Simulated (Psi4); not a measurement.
**CISD/def2-TZVP (core potential) run of OZr (ZrO)**

Aim: a single-point energy of OZr (ZrO). 

The calculation is run with Psi4 1.11.

**1. The structure to begin with**

The species is OZr (2 atoms), typed as a singlet with charge 0. As SMILES, `[O][Zr]`. The bond length is the measured one.

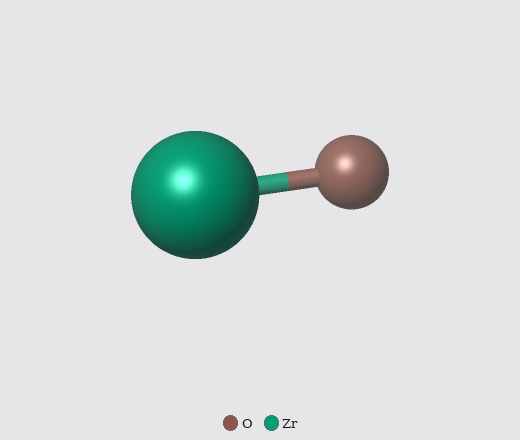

The structure, seen from a chosen angle (oxygen brown, zirconium teal).

**2. A single-point energy at CISD/def2-TZVP (core potential)**

Input file ozr.in:

```
memory 1600 mb

molecule {
  O
  Zr 1 1.7116
  no_reorient
  no_com
}

set basis def2-TZVP
set scf_type pk
set num_frozen_docc 1

result, w = energy('cisd', return_wfn=True)
```

Launch:

```console
$ psi4 ozr.in ozr.out -n 1
```

ozr.out:

```text
Psi4 1.11 release

   => Loading Basis Set <=

    Name: DEF2-TZVP
    Role: ORBITAL
    Keyword: BASIS

    !!!  WARNING: ECP capability is in beta. Please check occupations closely.  !!!

         ---------------------------------------------------------
                                   SCF
                              RHF Reference
                        1 Threads,   1525 MiB Core
         ---------------------------------------------------------

  ==> Geometry <==

    Molecular point group: c2v
    Full point group: C_inf_v

    Geometry (in Angstrom), charge = 0, multiplicity = 1:

       Center              X                  Y                   Z               Mass
    ------------   -----------------  -----------------  -----------------  -----------------
         O            0.000000000000     0.000000000000    -1.453082567658    15.994914619570
         ZR           0.000000000000     0.000000000000     0.258517432342    89.904697700000

  Running in c2v symmetry.

  Rotational constants: A = ************  B =      0.42376  C =      0.42376 [cm^-1]
  Rotational constants: A = ************  B =  12704.06487  C =  12704.06487 [MHz]
  Nuclear repulsion =   29.680423127085774

  Charge       = 0
  Multiplicity = 1
  Electrons    = 20
  Nalpha       = 10
  Nbeta        = 10

  ==> Algorithm <==

[... 72 lines left out ...]
                        Total Energy        Delta E     RMS |[F,P]|
[... 3 lines left out ...]
   @RHF iter   2:  -120.25455849125288    7.73165e-01   4.14525e-02 ADIIS/DIIS
[... 2 lines left out ...]
   @RHF iter   5:  -121.38765159766214   -4.60276e-04   1.09711e-04 ADIIS/DIIS
[... 2 lines left out ...]
   @RHF iter   8:  -121.38769030209775   -3.78204e-07   5.93723e-06 DIIS
[... 2 lines left out ...]
   @RHF iter  11:  -121.38769059799294   -2.24125e-08   8.39668e-07 DIIS
[... 2 lines left out ...]
   @RHF iter  14:  -121.38769061565043   -1.65699e-11   1.65142e-08 DIIS
[... 24 lines left out ...]
    Final Occupation by Irrep:
[... 10 lines left out ...]
    One-Electron Energy =                -240.2725516852329690
[... 16 lines left out ...]
 Dipole X            :          0.0000000            0.0000000            0.0000000
[... 22 lines left out ...]
 OEINTS: Overlap, kinetic, potential, dipole, and quadrupole integrals
[... 59 lines left out ...]
        e_convergence:                  1.000e-06
[... 19 lines left out ...]
  Allocate cpu memory (    34.25 mb).....done.
  Initialize cpu memory..................done.

  Begin CISD iterations

   Iter  DIIS          Energy       d(Energy)          |d(T)|     time
      0   0 1   -0.5539227664   -0.5539227664    0.3876387275        0
      1   1 1   -0.4234154054    0.1305073611    0.1404033368        0
      2   2 1   -0.4605780810   -0.0371626756    0.0671945861        0
[... 10 lines of this table left out ...]
     13   8 6   -0.4682081821   -0.0000000000    0.0000000471        0

  CISD iterations converged!

  CISD variational energy:      -0.468208182116
  CISD transition energy:       -0.468208181675

        OS SCS-MP2 correlation energy:          -0.469345176086
        SS SCS-MP2 correlation energy:          -0.054267262124
        SCS-MP2 correlation energy:             -0.523612438210
      * SCS-MP2 total energy:                 -121.911303053862

        OS MP2 correlation energy:              -0.391120980071
        SS MP2 correlation energy:              -0.162801786372
        MP2 correlation energy:                 -0.553922766443
      * MP2 total energy:                     -121.941613382096

        OS CISD correlation energy:             -0.345422593250
        SS CISD correlation energy:             -0.122785588425
        CISD correlation energy:                -0.468208182116
      * CISD total energy:                    -121.855898797768

  Total time for CISD iterations:       0.51 s (user)
                                        0.31 s (system)
                                           1 s (total)

  Time per iteration:                   0.04 s (user)
                                        0.02 s (system)
                                        0.08 s (total)

	total time  =          1 seconds =       0.02 minutes

    Psi4 run time: 0:00:02.10
```

Run time: 2.9 s. Hardware: 1 thread of Intel Xeon 6975P-C (Granite Rapids), shared host; peak memory 0.27 GiB.

**3. Results**

Level: CISD/def2-TZVP (core potential), 1 core orbital frozen.

| quantity | value |
| --- | --- |
| total energy | -121.85590 Eh |
| HOMO energy (Hartree–Fock orbitals) | -6.73 eV |
| LUMO energy (Hartree–Fock orbitals) | 0.32 eV |
| HOMO–LUMO gap (Hartree–Fock orbitals) | 7.05 eV |
| correlation energy (1 core orbital frozen) | -468.2 mEh |
